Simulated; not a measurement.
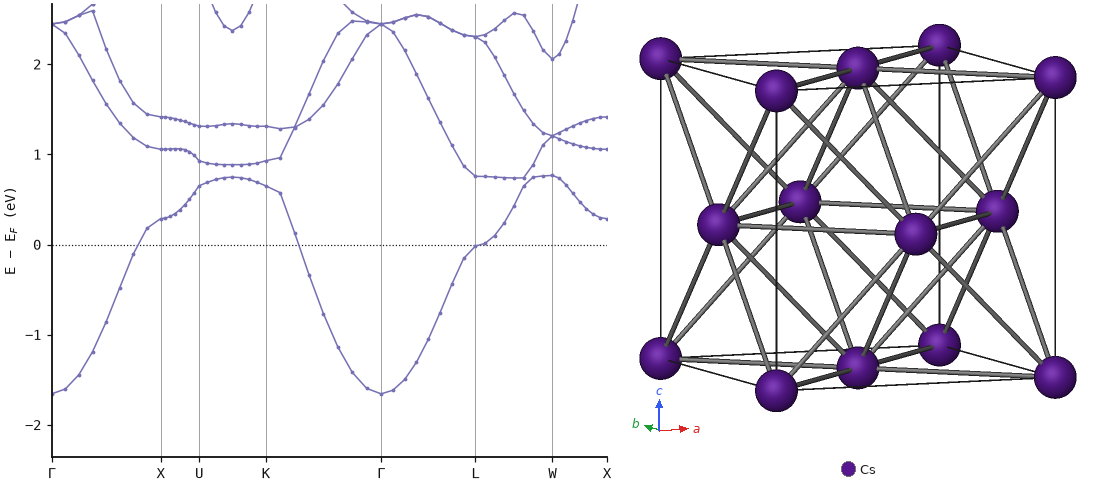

Band structure, beside the structure. Energies are counted from the Fermi level. The path runs straight from each named point to the next.

System: Cs, space group Fm-3m, 1 atom in the cell.

Computed with an electronic-structure code: DFT, PBE, all-electron PAW with datasets made for the crystal, scalar-relativistic, no spin polarisation, 12×12×12 k mesh, 160 eV cutoff, Fermi-Dirac smearing of 0.05 eV.

Question: Is there a gap at the Fermi level?

Answer: A metal: 1 band crosses the Fermi level along this path.

Run time: the run behind this took 9.2 s of wall time on one thread of Arm Neoverse V1, with a peak memory of 0.34 GiB. The host was shared with other jobs. The program was a development build.
